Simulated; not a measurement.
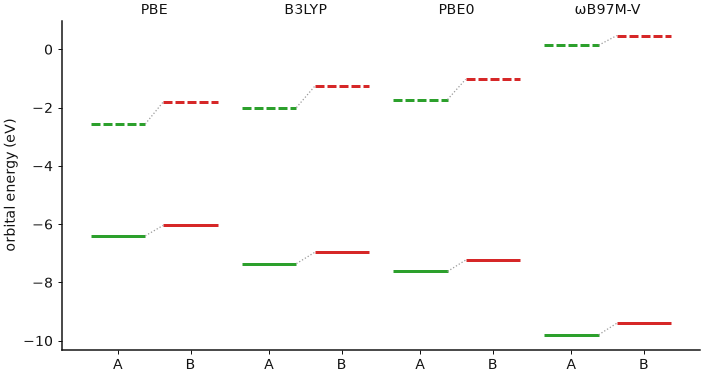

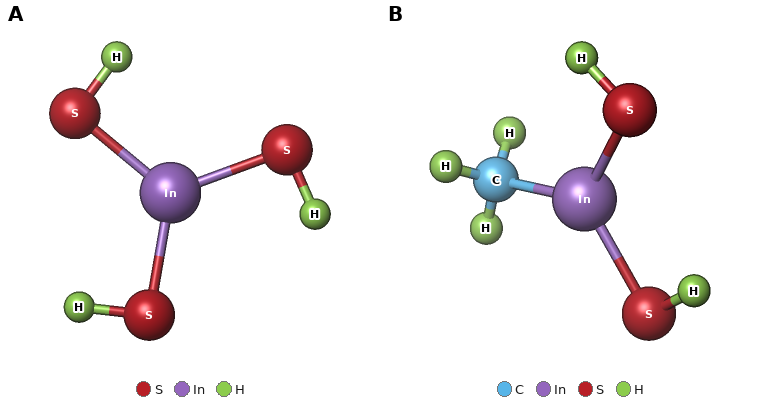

One change: A, InH₃S₃ (SMILES [SH][In]([SH])[SH]), becomes B, CH₅InS₂ (SMILES [CH3][In]([SH])[SH]). SH on In is replaced by CH₃. HOMO (solid) and LUMO (dashed) computed in def2-TZVPP at PBE0-D4/def2-TZVP geometries, both minima by their frequencies, gas phase. Empty levels above zero depend strongly on the basis.

### What does the change do to HOMO and LUMO?

PBE: the HOMO rises by 0.36 eV, the LUMO rises by 0.77 eV, and the separation goes from 3.84 to 4.24 eV. B3LYP: the HOMO rises by 0.38 eV, the LUMO rises by 0.73 eV, and the separation goes from 5.35 to 5.70 eV. PBE0: the HOMO rises by 0.39 eV, the LUMO rises by 0.69 eV, and the separation goes from 5.90 to 6.20 eV. ωB97M-V: the HOMO rises by 0.40 eV, the LUMO rises by 0.33 eV, and the separation goes from 9.94 to 9.87 eV.

### Do the functionals agree on the effect?

They agree on the direction for both levels; the HOMO shift lies between 0.36 and 0.40 eV and the LUMO shift between 0.33 and 0.77 eV, while the separations themselves differ by up to 6.1 eV between functionals.

Note: core potentials past krypton; spin-orbit coupling is left out, and with In it can shift these values.
